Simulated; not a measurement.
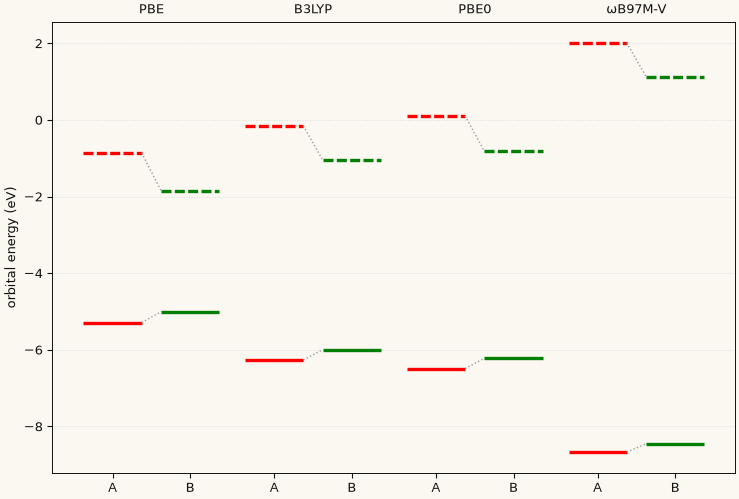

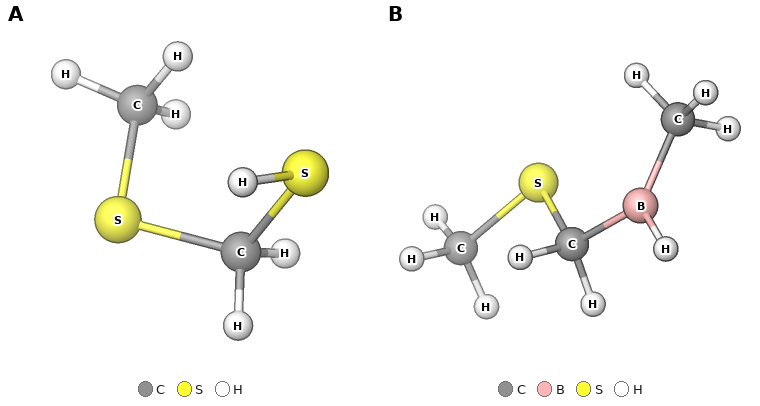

One change: A, C₂H₆S₂ (SMILES CSCS), becomes B, C₃H₉BS (SMILES CBCSC). SH on C is replaced by CH₄B (bound through B). HOMO (solid) and LUMO (dashed) computed in def2-TZVPP at PBE0-D4/def2-TZVP geometries, both minima by their frequencies, gas phase. Empty levels above zero depend strongly on the basis.

> What does the change do to HOMO and LUMO?

PBE: the HOMO rises by 0.28 eV, the LUMO falls by 0.98 eV, and the separation goes from 4.43 to 3.16 eV. B3LYP: the HOMO rises by 0.27 eV, the LUMO falls by 0.89 eV, and the separation goes from 6.11 to 4.95 eV. PBE0: the HOMO rises by 0.27 eV, the LUMO falls by 0.92 eV, and the separation goes from 6.60 to 5.40 eV. ωB97M-V: the HOMO rises by 0.22 eV, the LUMO falls by 0.88 eV, and the separation goes from 10.69 to 9.58 eV.

> Do the functionals agree on the effect?

They agree on the direction for both levels; the HOMO shift lies between 0.22 and 0.28 eV and the LUMO shift between −0.98 and −0.88 eV, while the separations themselves differ by up to 6.4 eV between functionals.

Known limits of this run: one conformer of each flexible molecule.
